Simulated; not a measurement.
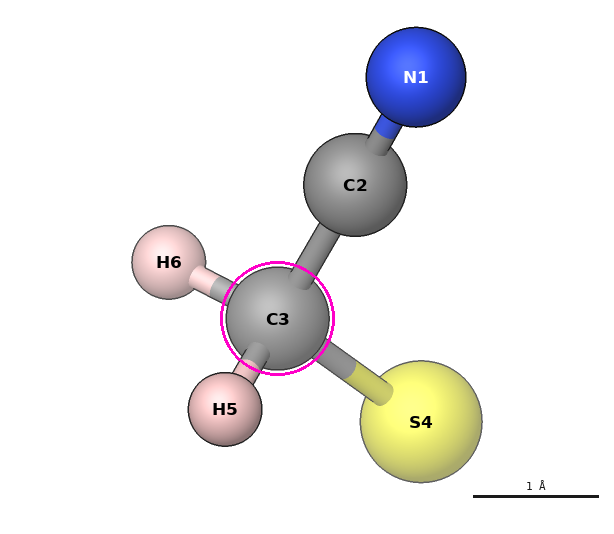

Orthographic view. Atoms fade into the background with distance from the viewer. The species has charge −1 and is a spin singlet. Computed geometry: PBE-D4/def2-SVPD optimisation. No frequency run is at hand to confirm it as a minimum.

> Which atoms are bonded to the circled atom?

The circled atom is C3; it is bonded to C2, S4, H5, H6.

> Of C3 and H5, which is nearer the viewer?

H5; the bond to C3 points away from the viewer, so it looks shorter than its 1.11 Å.

> Which two atoms are farthest apart in space?

N1 and S4, 3.79 Å.

> Which atom is farthest from the viewer?

S4, 1.4 Å behind the mean position.

Timing: the run behind this (6 atoms in its input) took 22 s of wall time on 2 threads of Arm Neoverse V1. The host was shared, and the program was a development build.
